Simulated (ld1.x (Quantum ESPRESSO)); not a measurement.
**Pseudopotential generation: Ti (part 2 of 2)**

Continued. System: titanium (Ti, Z = 22), core [Ne] 3s2, reference valence 3p6 3d2 4s2 4p0, valence charge 10. Method: TM potential, PBEsol, scalar-relativistic, made with ld1.x (Quantum ESPRESSO) 7.5.

## Output of the test run (extracts), continued
```
     ---------------------- Testing the pseudopotential ----------------------

     Ti
     scalar relativistic calculation

     atomic number is 22.00   valence charge is 10.00
     dft =PBESOL   lsd =0 sic =0 latt =0  beta=0.20 tr2=1.0E-14
     mesh =1177 r(mesh) = 100.37945 xmin = -7.00 dx = 0.01250

     n l     nl             e AE (Ry)        e PS (Ry)    De AE-PS (Ry)
     2 1     3P   1( 6.00)       -2.71714       -2.71005       -0.00708  !
     3 2     3D   1( 2.50)       -0.21326       -0.21084       -0.00242
     1 0     4S   1( 1.50)       -0.29787       -0.29909        0.00122
     3 1     4P   1( 0.00)       -0.09097       -0.08440       -0.00657  !

     eps = 8.8E-15  iter = 20

     Etot =   -1705.173781 Ry,    -852.586891 Ha,  -23200.071187 eV
     Etotps =   -77.690457 Ry,     -38.845229 Ha,   -1057.032520 eV
     dEtot_ae =       0.025732 Ry
     dEtot_ps =       0.026738 Ry,   Delta E=      -0.001006 Ry

     Ekin =      42.025816 Ry,      21.012908 Ha,     571.790354 eV
     Encl =    -180.144929 Ry,     -90.072465 Ha,   -2450.996623 eV
     Ehrt =      60.597385 Ry,      30.298693 Ha,     824.469430 eV
     Ecxc =     -14.402526 Ry,      -7.201263 Ha,    -195.956343 eV
     (Ecc =      -2.169074 Ry,      -1.084537 Ha,     -29.511753 eV)
     Epseu=      14.233796 Ry,       7.116898 Ha,     193.660662 eV

     ---------------------- End of pseudopotential test ----------------------

     ---------------------- Testing the pseudopotential ----------------------

     Ti
     scalar relativistic calculation

     atomic number is 22.00   valence charge is 10.00
     dft =PBESOL   lsd =0 sic =0 latt =0  beta=0.20 tr2=1.0E-14
     mesh =1177 r(mesh) = 100.37945 xmin = -7.00 dx = 0.01250

     n l     nl             e AE (Ry)        e PS (Ry)    De AE-PS (Ry)
     2 1     3P   1( 6.00)       -2.61751       -2.60640       -0.01111  !
     3 2     3D   1( 3.00)       -0.14134       -0.13833       -0.00301
     1 0     4S   1( 1.00)       -0.27455       -0.27745        0.00289
     3 1     4P   1( 0.00)       -0.08039       -0.07537       -0.00502  !

     eps = 8.8E-15  iter = 19

     Etot =   -1705.118540 Ry,    -852.559270 Ha,  -23199.319590 eV
     Etotps =   -77.632725 Ry,     -38.816362 Ha,   -1056.247029 eV
     dEtot_ae =       0.080973 Ry
     dEtot_ps =       0.084471 Ry,   Delta E=      -0.003498 Ry

     Ekin =      43.003157 Ry,      21.501578 Ha,     585.087755 eV
     Encl =    -181.522890 Ry,     -90.761445 Ha,   -2469.744735 eV
     Ehrt =      61.477454 Ry,      30.738727 Ha,     836.443374 eV
     Ecxc =     -14.543184 Ry,      -7.271592 Ha,    -197.870099 eV
     (Ecc =      -2.169074 Ry,      -1.084537 Ha,     -29.511753 eV)
     Epseu=      13.952738 Ry,       6.976369 Ha,     189.836676 eV

     ---------------------- End of pseudopotential test ----------------------

     ---------------------- Testing the pseudopotential ----------------------

     Ti
     scalar relativistic calculation

     atomic number is 22.00   valence charge is 10.00
     dft =PBESOL   lsd =0 sic =0 latt =0  beta=0.20 tr2=1.0E-14
     mesh =1177 r(mesh) = 100.37945 xmin = -7.00 dx = 0.01250

     n l     nl             e AE (Ry)        e PS (Ry)    De AE-PS (Ry)
     2 1     3P   1( 6.00)       -3.03842       -3.04648        0.00805  !
     3 2     3D   1( 2.00)       -0.48553       -0.49868        0.01315  !
     1 0     4S   1( 0.00)       -0.42989       -0.44167        0.01178  !
     3 1     4P   1( 2.00)       -0.18958       -0.18769       -0.00189

     eps = 3.0E-15  iter = 19

     Etot =   -1704.736055 Ry,    -852.368028 Ha,  -23194.115626 eV
     Etotps =   -77.232305 Ry,     -38.616152 Ha,   -1050.799041 eV
     dEtot_ae =       0.463457 Ry
     dEtot_ps =       0.484890 Ry,   Delta E=      -0.021433 Ry

     Ekin =      41.855629 Ry,      20.927815 Ha,     569.474845 eV
     Encl =    -176.783931 Ry,     -88.391965 Ha,   -2405.267909 eV
     Ehrt =      57.634383 Ry,      28.817191 Ha,     784.155723 eV
     Ecxc =     -14.102760 Ry,      -7.051380 Ha,    -191.877821 eV
     (Ecc =      -2.169074 Ry,      -1.084537 Ha,     -29.511753 eV)
     Epseu=      14.164374 Ry,       7.082187 Ha,     192.716121 eV

     ---------------------- End of pseudopotential test ----------------------

     ---------------------- Testing the pseudopotential ----------------------

     Ti
     scalar relativistic calculation

     atomic number is 22.00   valence charge is 10.00
     dft =PBESOL   lsd =0 sic =0 latt =0  beta=0.20 tr2=1.0E-14
     mesh =1177 r(mesh) = 100.37945 xmin = -7.00 dx = 0.01250

     n l     nl             e AE (Ry)        e PS (Ry)    De AE-PS (Ry)
     2 1     3P   1( 6.00)       -3.29633       -3.31553        0.01920  !
     3 2     3D   1( 1.00)       -0.68590       -0.69435        0.00845  !
     1 0     4S   1( 2.00)       -0.45729       -0.46060        0.00331
     3 1     4P   1( 1.00)       -0.18779       -0.18019       -0.00760  !

     eps = 5.4E-15  iter = 21

     Etot =   -1704.854319 Ry,    -852.427159 Ha,  -23195.724680 eV
     Etotps =   -77.359236 Ry,     -38.679618 Ha,   -1052.526022 eV
     dEtot_ae =       0.345194 Ry
     dEtot_ps =       0.357960 Ry,   Delta E=      -0.012766 Ry

     Ekin =      37.523387 Ry,      18.761694 Ha,     510.531691 eV
     Encl =    -172.306475 Ry,     -86.153237 Ha,   -2344.349015 eV
     Ehrt =      55.636450 Ry,      27.818225 Ha,     756.972471 eV
     Ecxc =     -13.649288 Ry,      -6.824644 Ha,    -185.708021 eV
     (Ecc =      -2.169074 Ry,      -1.084537 Ha,     -29.511753 eV)
     Epseu=      15.436689 Ry,       7.718344 Ha,     210.026852 eV

     ---------------------- End of pseudopotential test ----------------------
```

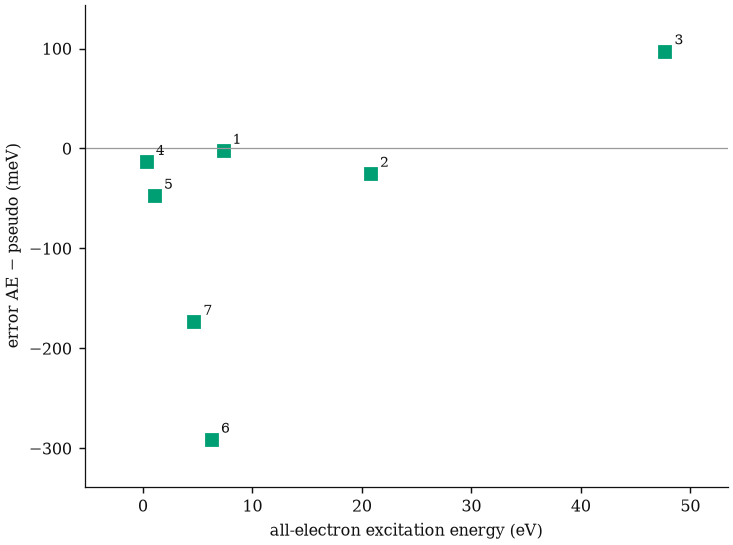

**Figure 2.** Errors, all-electron minus pseudo, of the energies of valence configurations relative to the unpolarised reference 3p6 3d2 4s2 4p0. Points: 1 = 3p6 3d2 4s1 4p0; 2 = 3p6 3d2 4s0 4p0; 3 = 3p6 3d1 4s0 4p0; 4 = 3p6 3d2.5 4s1.5 4p0; 5 = 3p6 3d3 4s1 4p0; 6 = 3p6 3d2 4s0 4p2; 7 = 3p6 3d1 4s2 4p1.

- Worst configuration: 3p6 3d2 4s0 4p2 (neutral): the error is -292 meV on an all-electron energy of +6.31 eV relative to the reference, or 4.6 %.
- Errors in meV: 3p6 3d2 4s1 4p0: -2.5; 3p6 3d2 4s0 4p0: -25; 3p6 3d1 4s0 4p0: +97; 3p6 3d2.5 4s1.5 4p0: -14; 3p6 3d3 4s1 4p0: -48; 3p6 3d2 4s0 4p2: -292; 3p6 3d1 4s2 4p1: -174.
- Configurations within 10 meV and within 50 meV: 1 and 4 of 7. The potential isn't sound: its ghost test gives ghost state below the valence levels: s at -107.7 eV.

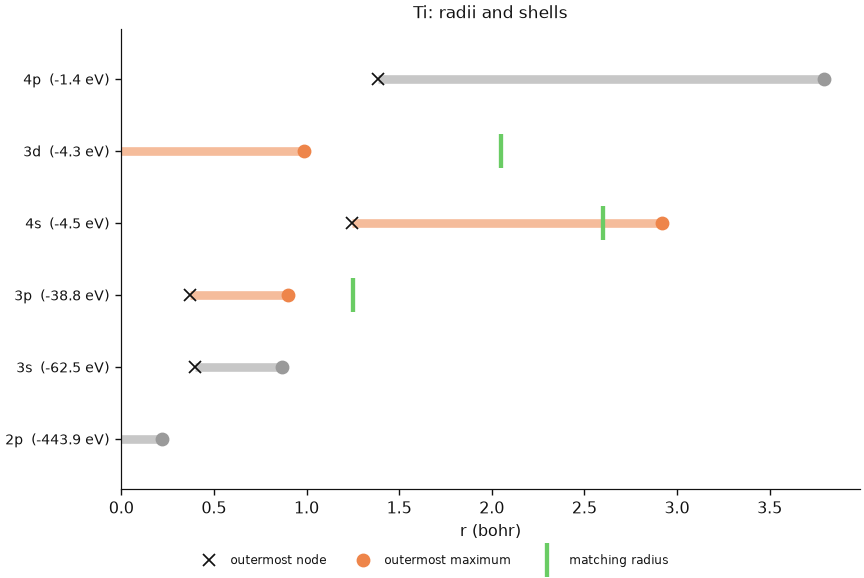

**Figure 3.** Outer shells of the all-electron reference atom: each bar runs from the outermost node (or the nucleus) to the outermost maximum of u(r); the tick is the radius chosen for the pseudo-wave. Shells without a tick have no pseudo-wave of their own. Levels, nodes and maxima are from ld1.x, scalar-relativistic.

- Radii against the shells: 3p: 1.25 bohr, outside the maximum; 4s: 2.60 bohr, between node and maximum; 3d: 2.05 bohr, outside the maximum.

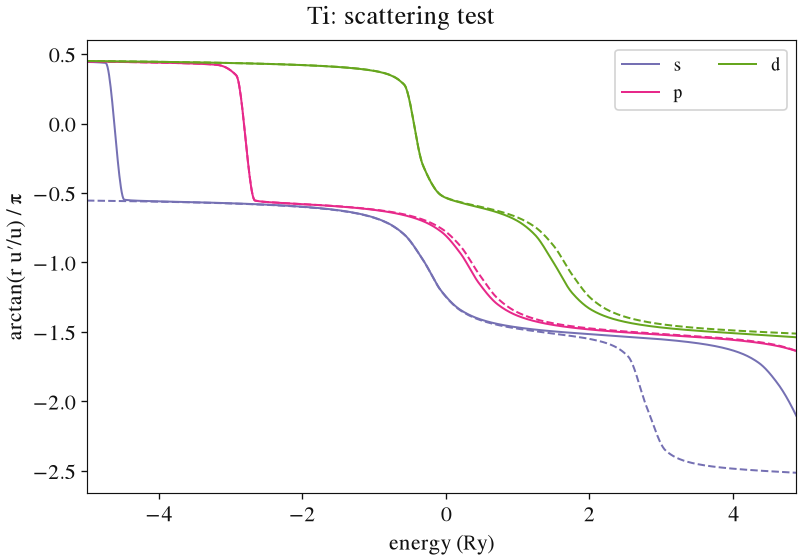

**Figure 4.** Unwrapped phase arctan(r u′/u) in units of π against energy, all-electron (solid) and pseudo (dashed); the pseudo phase is matched to the all-electron one at the reference energy. Here u = r R(r). A near-vertical step is a level narrower than the spacing of the points behind the curves.

- Range over which the phases agree within 0.05 rad: s: between about -4.5 and 1.5 Ry; p: up to about -0.2 Ry; d: up to about 0.8 Ry.
- Ghost states: Going away from the reference energies, the phases part by more than π/2 in: s at about 2.8 Ry (above its reference energy, pseudo phase lower); s at about -4.6 Ry (below its reference energy, pseudo phase lower, at the 3s core level, which only the all-electron atom has). Such a step is either a state that only one of the two atoms has or an ordinary level shifted in energy. The separate test gives: ghost state below the valence levels: s at -107.7 eV. The bound ghosts lie below the range of the plot.

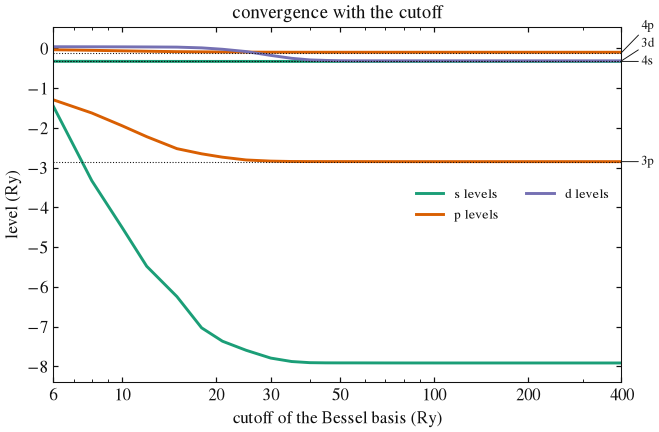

**Figure 5.** The pseudo-atom Hamiltonian at the reference potential is diagonalised in spherical Bessel functions (20 bohr box) up to the cutoff. Curves: the lowest levels of each channel that holds a bound state. Dotted lines: the all-electron valence levels.

- Ghost states: ghost state below the valence levels: s at -107.7 eV. A ghost is a state of the pseudo-atom that lies below a valence level of its channel, or is bound in a channel without one, and matches no all-electron valence level; bound levels above the valence ones can be real empty states. In Ry: s -7.91.
- All-electron valence levels: 4s: -0.33 Ry; 3p: -2.85 Ry; 4p: -0.11 Ry; 3d: -0.31 Ry.
- Onset of the ghost: the lowest s curve lies clearly below the lowest valence level of its channel already at the lowest cutoff, 6 Ry, and ends at -7.91 Ry.

## Results in brief

- outcome: generated, with a ghost state
- cutoffs needed: 55 Ry and 90 Ry (the cutoffs, on a coarse ladder, from which the occupation-weighted sum of valence levels, in a spherical-Bessel basis at the reference potential, stays within 10 and 1 mRy of its value at 400 Ry); ghost states and empty shells don't enter this sum
- ghost test: ghost state below the valence levels: s at -107.7 eV (spherical-Bessel basis up to 400 Ry, 20 bohr box)
- largest excitation error: -292 meV (all-electron minus pseudo) for 3p6 3d2 4s0 4p2, out of 7 test configurations
- range over which the phases arctan(r u′/u) at the test radius agree within 0.05 rad (a looser test near the poles than one of phase shifts): s: between about -4.5 and 1.5 Ry; p: up to about -0.2 Ry; d: up to about 0.8 Ry
- wall time: 2 s

## Remarks

The potential has a bound ghost state, so it can't be used as it stands.
